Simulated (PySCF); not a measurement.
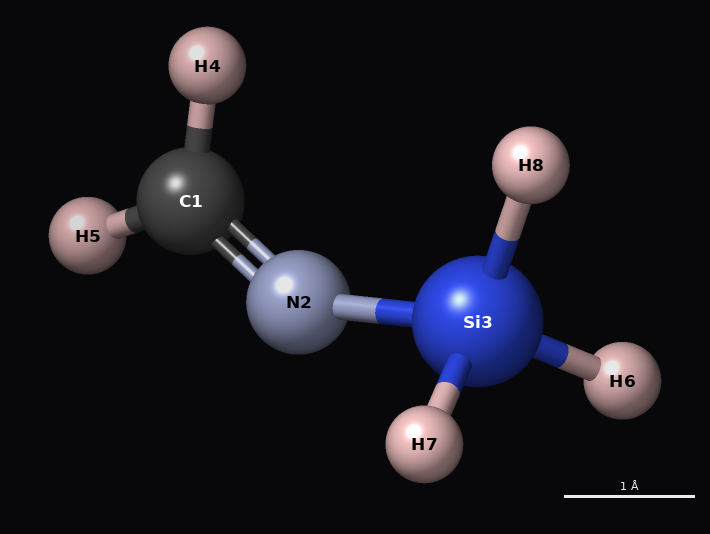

Geometry: a frame of a GFN2-xTB molecular-dynamics simulation, not a minimum.

Give the bond lengths.

```json
{"bond": "C1–N2", "length (Å)": "1.256", "order": "double"}
{"bond": "C1–H4", "length (Å)": "1.075", "order": "single"}
{"bond": "C1–H5", "length (Å)": "1.068", "order": "single"}
{"bond": "N2–Si3", "length (Å)": "1.691", "order": "single"}
{"bond": "Si3–H6", "length (Å)": "1.403", "order": "single"}
{"bond": "Si3–H7", "length (Å)": "1.462", "order": "single"}
{"bond": "Si3–H8", "length (Å)": "1.558", "order": "single"}
```

Run time: the PBE0/pcSseg-1 NMR shielding run behind this (8 atoms in its input) took 2.4 s of wall time on one thread of Arm Neoverse V1, with a peak memory of 0.38 GiB. The host was shared with other jobs, which can slow a run.
